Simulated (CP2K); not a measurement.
# Methyl isocyanide: bond lengths and angles

Methyl isocyanide (C₂H₃N), its geometry optimised with PBE in CP2K. Hydrogen atoms carry no label.

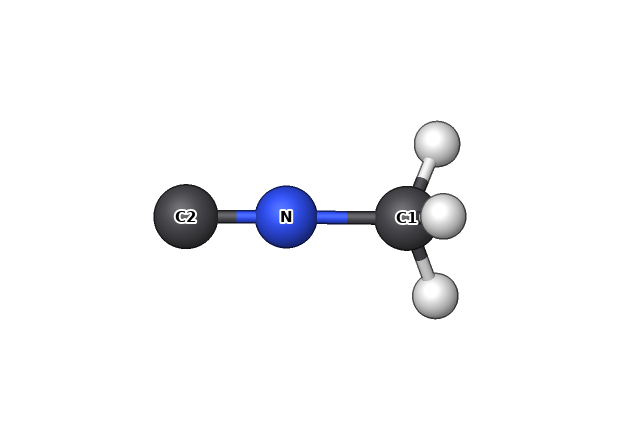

Among the bonds without hydrogen the shortest is an N–C bond with 1.181 Å, the longest a C–N bond with 1.422 Å.

| bond | length (Å) |
| --- | --- |
| C1–N | 1.422 |
| N–C2 | 1.181 |

| angle | degrees |
| --- | --- |
| C1–N–C2 | 179.4 |

Cost of the run (CP2K, relaxation, PBE, C2H3N, 6 atoms, basis TZV2P-MOLOPT): 39 s of wall time on 2 threads of Arm Neoverse V2, shared host.
